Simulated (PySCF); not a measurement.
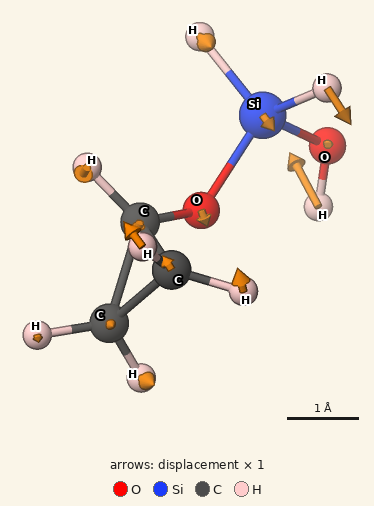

This is a relaxation of C$_{3}$H$_{8}$O$_{2}$Si. The starting structure is drawn; orange arrows show the displacements, at their true length. The two geometries are superimposed by the best rigid fit.

A ball-and-stick model, seen from a free direction.

The start comes from GFN2-xTB. Its atoms were then displaced at random by about 0.01 Å.

Level of theory: PySCF 2.14.0, density-fitted response routines, PBE0-D3(BJ)/def2-SVP geometry optimisation, gas phase. 

### Which element moves most?

Hydrogen: up to 1.00 Å, against 0.30 Å for silicon.

### What did the optimiser do to the structure, and how much energy did it gain?

After 16 geometry steps the energy has fallen by 0.230 eV. The largest move after the best rigid fit is that of an H atom, 1.00 Å. Largest moves by element: H 1.00 Å, Si 0.30 Å, O 0.27 Å, C 0.25 Å. Among the contacts that change: C–O 1.331 → 1.388 Å, C–C 1.529 → 1.488 Å, H–Si 1.456 → 1.486 Å, C–H 1.064 → 1.093 Å. Bond angles that change, for instance: Si–O–C 127.5° → 122.2°, O–Si–O 104.6° → 108.1°, O–Si–H 110.8° → 107.4°. Among other motions, torsion angles change about O–Si by about 50°.

Time and hardware: the PBE0-D3(BJ)/def2-SVP geometry optimisation behind this (14 atoms in its input) took 3 min on one thread of Arm Neoverse N1, with a peak memory of 0.49 GiB. The host was shared, so the time is rough.
